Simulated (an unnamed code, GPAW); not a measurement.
# Ballistic transport through BN in line between two Pb chains, from relaxation to T(E), part 2 of 4

Aim: the conductance of BN in line between two Pb chains after relaxation, and whether geometry, basis or functional moves it most.

GPAW 26.7.0 and the unnamed code; unnamed-code plane waves; relaxation of the junction with the lead ends held (the session's first sound run).

So far. Step 2 (Relaxing the atoms): The relaxation lowered the energy of the cell by 1.04 eV.

## Step 3: Plane waves, PBE

A plane-wave run comes first: its basis does not favour the atoms, so it serves as the reference for the orbital bases.

This step: unnamed-code plane waves; Landauer transmission by layers, zero bias (unnamed code).

Input file input.yaml:

```yaml
crystal:
  lattice:
    - [9.0, 0.0, 0.0]
    - [0.0, 9.0, 0.0]
    - [0.0, 0.0, 37.425]
  atoms:
    - { symbol: Pb, position: [0.5, 0.5, 0.038744155] }
    - { symbol: Pb, position: [0.5, 0.5, 0.1162324649] }
    - { symbol: Pb, position: [0.5, 0.5, 0.1937207749] }
    - { symbol: Pb, position: [0.5, 0.5, 0.2712090848] }
    - { symbol: Pb, position: [0.591751808, 0.5203142631, 0.3471218147] }
    - { symbol: Pb, position: [0.3836329177, 0.4800970418, 0.4117831792] }
    - { symbol: B, position: [0.4941416734, 0.5069742615, 0.4699347294] }
    - { symbol: "N", position: [0.5123747655, 0.5153931252, 0.5042456332] }
    - { symbol: Pb, position: [0.5992303216, 0.5649632796, 0.5559952013] }
    - { symbol: Pb, position: [0.5351485707, 0.5274459885, 0.6517276895] }
    - { symbol: Pb, position: [0.5, 0.5, 0.7287909152] }
    - { symbol: Pb, position: [0.5, 0.5, 0.8062792251] }
    - { symbol: Pb, position: [0.5, 0.5, 0.8837675351] }
    - { symbol: Pb, position: [0.5, 0.5, 0.961255845] }
kpoints:
  mp_grid: { grid: [1, 1, 2] }
hamiltonian:
  xc: pbe
scf:
  occupations: { method: fermi_dirac, width: 0.1 }
output:
  transmission:
    leads: [[0, 1]]
    e_range: [-2, 2]
    de: 0.025
    kmesh: [1, 1]
    reduced_basis: true
  write_potential: true
  write_density: true
  volumetric_format: npy
  elf: true
```

The run is started by

```console
> dft run input.yaml --threads 4 --pin off --max-ram 8192MiB --backend cpu --events-out ev --progress --plain --runs-dir out
```

Numbers of over 12 decimals in the logs are rounded to 6 here.

Output:

```text
[...]
Crystal: 14 atoms, lattice volume = 3031.425 Å³
Basis set: ecut = 420 eV, 59121 PW (Γ)
Bands: 106, of which v1, the nominal top of the filled ones, is band 88 counted from 1 (87 counted from 0)
Symmetry: 1 space group operations
[...]
k-points: 2
[...]
SCF iter   1: F=—  HF=-143400.732973 eV  |F-HF|=—  |Δ(HF+E_count)|=         —  Δρ=2.61e-3  dr2=6.03e0  ethr=1.77e-3  ⟨swp⟩=7.5  Hψ=882  notcnv=0
[...]
SCF iter   9: F=-143400.473091 eV  HF=-143400.473091 eV  |F-HF|=7.65e-9  |Δ(HF+E_count)|=   4.21e-8  Δρ=1.11e-6  dr2=7.90e-8  ethr=5.68e-11  ⟨swp⟩=11.0  Hψ=1018  notcnv=0
SCF 1 converged in 9 iterations: F = -143400.473091 eV  dr2 = 7.90e-8
[...]
transmission: 47 of 282 steps passed
transmission: 94 of 282 steps passed
[...]
transmission: 282 of 282 steps passed
WARN: The output density's exchange-correlation potential varies sharply where the density is thin. Do not read a vacuum level from v_tot or v_xc, or from such a field of the output density. On a cell that repeats whose density bears no net charge and no dipole along the vacuum's axis use v_es (v_loc + v_h of the components); under efield.dipole_correction with no amplitude use v_es + v_field, which holds any externa [...]
SCF converged after 9 iterations
Free energy (F): -143400.473091 eV
[...]
Internal energy: -143399.943059 eV  (E = F + TS)
E sigma→0 (E₀):  -143400.208075 eV
Entropy (-TS):   -0.530032 eV (-37.859 meV/atom)
Fermi energy:    -2.209310 eV
[...]
--- Band table (eV) ---
  k-point 0: bands = [... 84 lower, -2.5573, -2.4908, -2.3874, -2.3194, -2.0675, -2.0312, -1.9215, -1.7877, ... 14 higher]
  k-point 1: bands = [... 84 lower, -2.5897, -2.4818, -2.4012, -2.3143, -2.1690, -2.0123, -1.8765, -1.7264, ... 14 higher]
--- Transmission ---
  basis      : 717 plane waves across, 47 finite elements along
  points     : 1, standing for a mesh of 1 x 1
  filling    : by the input's occupations and mesh, since the crystals that have channels conduct as metals do. If one of these is a semiconductor, that mesh has misplaced its level
  energies   : 161 from -2.000000 to 2.000000 eV about the Fermi level, 0.025000 eV apart; the leads are filled to 0.000000 eV, and channels, transmission and decay are at 0.000000 eV
  crystal 0  : Pb1, at the sites [0, 1], period 2.9000 Å, over 23.20 Å; its Hamiltonian steps by up to 33.4 meV: too much for a lead, lay more layers or, if its atoms are ordered, name the step of that order
    offset         : up to 0.0000 Å between an atom of the period and one for which it stands
    filled         : 8.2 meV under the level at which it is neutral
    channels       : 3.000000e0 a spin
    conductance    : 2.8697e14 S/m² at 300 K; may be off by some 0.0 % by where its bands' edges are placed, 0.0 % from the distance to neutral
  junction   : crystal 0 to crystal 0, -0.00 to 34.52 Å
    transmission   : 6.329043e-1 a spin
    error estimate : 1.104215e-4 a spin from the reduction of the transverse basis, at the most 4.059637e-4 at 0.475000 eV
    conductance    : 6.0495e13 S/m² at 300 K (6.0495e13 on every other energy)
    error estimate : 0.0 % from the energy spacing and 0.0 % from band edges of the leads and from resonances (wavevectors taken as independent; lower de), 0.0 % from the reduction of the transverse basis, 14.8 % from the steps of its leads' Hamiltonians or their offsets (lay more layers), 1.8 % from the distance to neutral
    resistance     : 1.3046e-2 Ω µm² beyond half of each lead's own
```

The job ended after 1.8 min (4 threads of Arm Neoverse V1, shared host; peak memory 3.7 GiB; 5 min of CPU time).

This step gave:

* free energy: -143400.4731 eV
* lead level: 0 eV from the Fermi level
* transmission at the Fermi level (one spin): 0.6329
* open channels of the lead at the Fermi level (one spin): 3
* step of the potential along the lead: 33.4 meV
* offset of the lead: 0 Å
* filling of the lead less its bulk value, in size: 8.2 meV
* conductance: 0.6324 G₀

One spin. Table of transmission, zone mean by energy, zero at the Fermi level:

| energy (eV) | transmission, zone mean |
| --- | --- |
| -2.000 | 0.00383 |
| -1.800 | 1.8e-4 |
| -1.600 | 2.8e-4 |
| -1.400 | 0.00176 |
| -1.200 | 0.00468 |
| -1.000 | 0.0108 |
| -0.800 | 0.0287 |
| -0.600 | 0.0839 |
| -0.400 | 0.163 |
| -0.200 | 0.352 |
| 0.000 | 0.633 |
| 0.200 | 0.920 |
| 0.400 | 1.20 |
| 0.450 | 1.22 |
| 0.600 | 1.04 |
| 0.800 | 0.641 |
| 1.000 | 0.363 |
| 1.200 | 0.215 |
| 1.400 | 0.135 |
| 1.600 | 0.0989 |
| 1.800 | 0.0839 |
| 2.000 | 0.0817 |

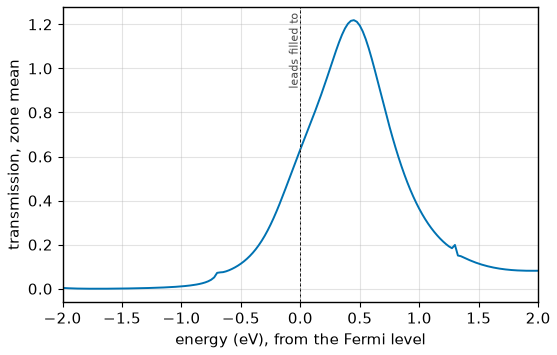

Transmission, zone mean, plotted against energy.

One spin. Open channels, zone mean against energy, zero at the Fermi level:

| energy (eV) | open channels, zone mean |
| --- | --- |
| -2.0000 | 1 |
| -1.7500 | 1 |
| -1.5000 | 1 |
| -1.2500 | 1 |
| -1.0000 | 1 |
| -0.7500 | 1 |
| -0.5000 | 3 |
| -0.2500 | 3 |
| 0.0000 | 3 |
| 0.2500 | 3 |
| 0.5000 | 3 |
| 0.7500 | 3 |
| 1.0000 | 3 |
| 1.2500 | 3 |
| 1.5000 | 3 |
| 1.7500 | 3 |
| 2.0000 | 3 |

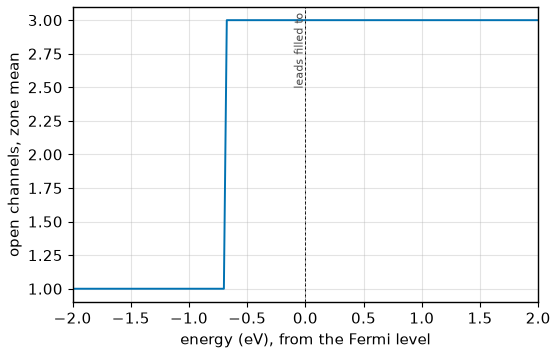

Open channels, zone mean against energy.

Crystal 0, spin -, k parallel (0, 0); distinct values, listed up to 1.5 1/Å. The Im kz of the slowest decaying states by energy, zero at the Fermi level:

| energy (eV) | decay 1 (Å⁻¹) | decay 2 (Å⁻¹) | decay 3 (Å⁻¹) | decay 4 (Å⁻¹) |
| --- | --- | --- | --- | --- |
| -2.0000 | 0.515 | 0.515 | 1.16 | 1.29 |
| -1.7500 | 0.466 | 0.466 | 1.13 | 1.26 |
| -1.5000 | 0.409 | 0.409 | 1.10 | 1.23 |
| -1.2500 | 0.341 | 0.342 | 1.07 | 1.21 |
| -1.0000 | 0.254 | 0.255 | 1.03 | 1.18 |
| -0.7500 | 0.108 | 0.109 | 1.00 | 1.15 |
| -0.5000 | 0.966 | 1.12 | 1.19 | 1.19 |
| -0.2500 | 0.930 | 1.09 | 1.16 | 1.16 |
| 0.0000 | 0.893 | 1.06 | 1.14 | 1.14 |
| 0.2500 | 0.855 | 1.03 | 1.11 | 1.11 |
| 0.5000 | 0.814 | 0.994 | 1.09 | 1.09 |
| 0.7500 | 0.772 | 0.960 | 1.06 | 1.06 |
| 1.0000 | 0.727 | 0.925 | 1.03 | 1.03 |
| 1.2500 | 0.678 | 0.888 | 1.00 | 1.00 |
| 1.5000 | 0.627 | 0.849 | 0.973 | 0.973 |
| 1.7500 | 0.570 | 0.809 | 0.942 | 0.942 |
| 2.0000 | 0.508 | 0.766 | 0.910 | 0.910 |

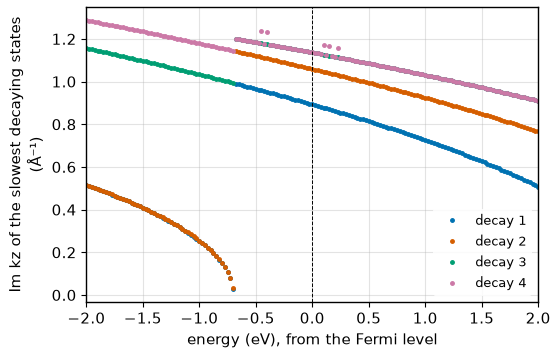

Im kz of the slowest decaying states, plotted against energy.

Crystal 0, spin -, k parallel (0, 0). Re kz of states that move upwards against energy, zero at the Fermi level:

| energy (eV) | channel 1 (Å⁻¹) | channel 2 (Å⁻¹) | channel 3 (Å⁻¹) |
| --- | --- | --- | --- |
| -2.000 | -0.989 | - | - |
| -1.500 | -0.928 | - | - |
| -1.000 | -0.878 | - | - |
| -0.500 | -0.833 | 0.206 | 0.206 |
| 0.000 | -0.792 | 0.393 | 0.394 |
| 0.500 | -0.752 | 0.522 | 0.522 |
| 1.000 | -0.714 | 0.630 | 0.630 |
| 1.500 | -0.677 | 0.728 | 0.729 |
| 2.000 | -0.640 | 0.824 | 0.825 |

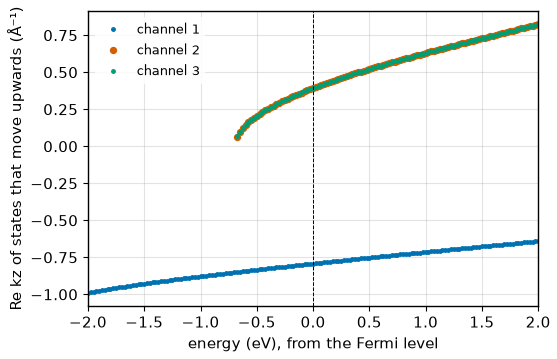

Re kz of states that move upwards, plotted against energy.

The electrostatic potential energy of an electron (with the applied field's), less the Fermi level, planar mean oscillates, so the rows of the table below give means over windows of 2.85 Å about each position, cut where the curve ends. Its maxima inside the range that stand out by 2 % of the span (Å: eV): 2.9: 3.86, 5.8: 3.86, 8.6: 3.81, 11.5: 3.77, 14.2: 3.37, 16.8: 3.68, 18.3: 3.74, 19.4: 3.49, 22.7: 3.59, 25.9: 3.81, 28.7: 3.85, 31.6: 3.84, 34.5: 3.87. Its minima: 1.5: 2.03, 4.4: 2.05, 7.3: 2.03, 10.1: 1.97, 13.0: 1.90, 15.4: 1.87, 17.5: 2.99, 18.9: 3.13, 20.9: 1.44, 24.3: 1.80, 27.3: 2.05, 30.1: 2.01, 33.0: 2.05, 36.0: 2.04.

The electrostatic potential energy of an electron (with the applied field's), less the Fermi level, planar mean by z; means over each step:

| z (Å) | electrostatic potential energy of an electron (with the applied field's), less the Fermi level, planar mean (eV) |
| --- | --- |
| 1.43 | 2.92 |
| 4.28 | 2.92 |
| 7.13 | 2.91 |
| 9.98 | 2.86 |
| 12.83 | 2.76 |
| 15.68 | 2.72 |
| 18.53 | 3.31 |
| 21.38 | 2.45 |
| 24.23 | 2.68 |
| 27.08 | 2.91 |
| 29.93 | 2.90 |
| 32.78 | 2.92 |
| 35.62 | 2.93 |

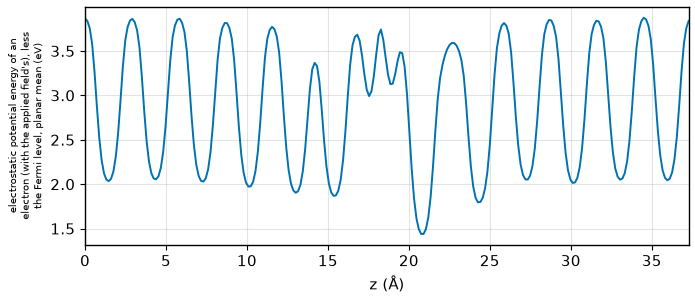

Electrostatic potential energy of an electron (with the applied field's), less the Fermi level, planar mean against z.

The valence density, planar mean oscillates, so the rows of the table below give means over windows of 2.92 Å about each position, cut where the curve ends. Its maxima inside the range that stand out by 2 % of the span (Å: e/Å³): 1.5: 0.141, 4.4: 0.140, 7.3: 0.139, 10.1: 0.139, 13.0: 0.141, 15.4: 0.139, 18.9: 0.0617, 20.8: 0.138, 24.4: 0.140, 27.3: 0.139, 30.1: 0.139, 33.0: 0.140, 36.0: 0.141. Its minima: 2.9: 0.0144, 5.8: 0.0144, 8.6: 0.0148, 11.5: 0.0159, 14.2: 0.0241, 16.7: 0.0200, 19.7: 0.0244, 22.5: 0.00630, 25.9: 0.0156, 28.8: 0.0147, 31.6: 0.0143, 34.5: 0.0145.

Table of valence density, planar mean by z; means over each step:

| z (Å) | valence density, planar mean (e/Å³) |
| --- | --- |
| 1.46 | 0.0593 |
| 4.38 | 0.0593 |
| 7.30 | 0.0593 |
| 10.22 | 0.0595 |
| 13.14 | 0.0625 |
| 16.06 | 0.0607 |
| 18.98 | 0.0427 |
| 21.90 | 0.0472 |
| 24.82 | 0.0594 |
| 27.74 | 0.0595 |
| 30.66 | 0.0593 |
| 33.58 | 0.0594 |
| 36.50 | 0.0720 |

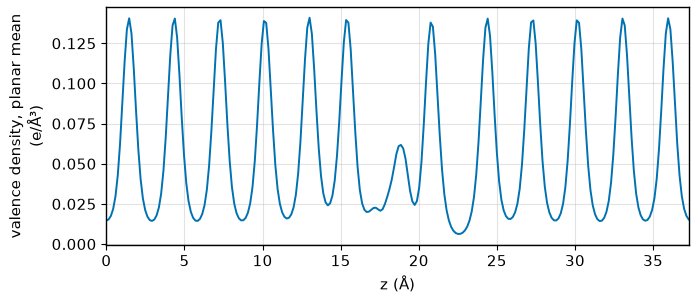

Valence density, planar mean, plotted against z.

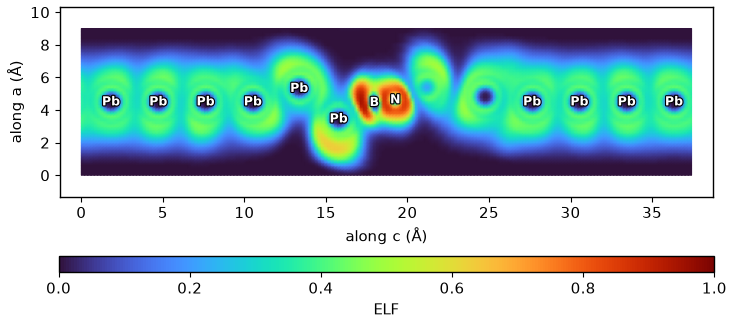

ELF in the ca plane at fractional y = 0.500, with atoms of Pb and B and N within 0.2 Å of it. It is the smooth field of the valence electrons, not physical close to the nuclei.

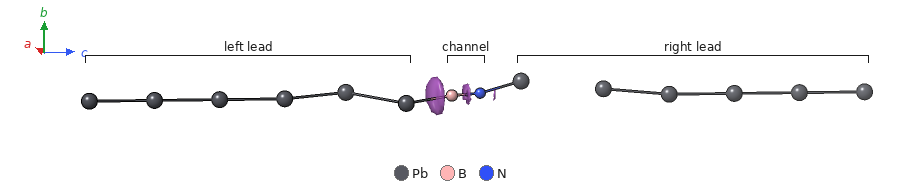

Surface of ELF = 0.85.

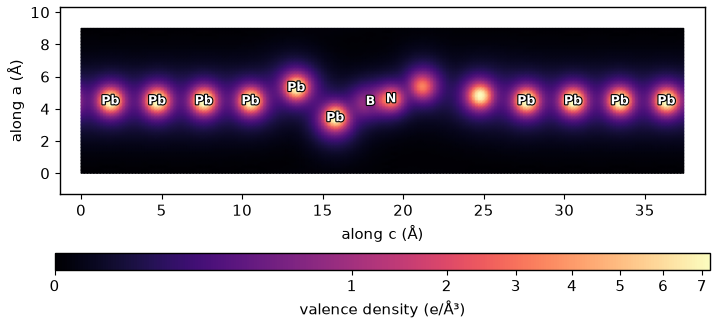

Valence density in the ca plane at fractional y = 0.500, with atoms of Pb and B and N within 0.2 Å of it. It is the smooth field of the valence electrons, not physical close to the nuclei. The colour scale is stretched toward low values.

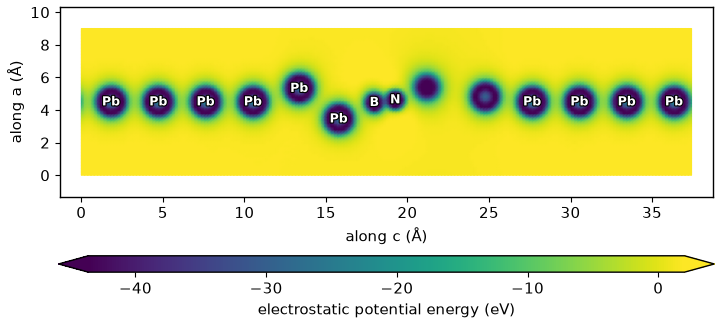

Electrostatic potential energy in the ca plane at fractional y = 0.500, with atoms of Pb and B and N within 0.2 Å of it. With pseudopotentials it is smooth inside the atoms' cores, unlike the true potential.

The largest of the program's own error estimates on the conductance is 15 %. T at the Fermi level is 0.633; the potential still steps by 33.4 meV from one lead period to the next, more than the program accepts for a lead, so the cell is too short for a firm reference, and the program's own error estimates apply.

(Part 2 of 4 ends here.)

[Logs are printed without paths, hosts, clocks, repeated set-up lines and the standing remarks that a program may print on its own settings, such as how far it seeks lower states.]

[Hosts, paths, dates, database ids (printed as entryN), source tags and the programs' standing remarks are cut or masked in the printed files.]
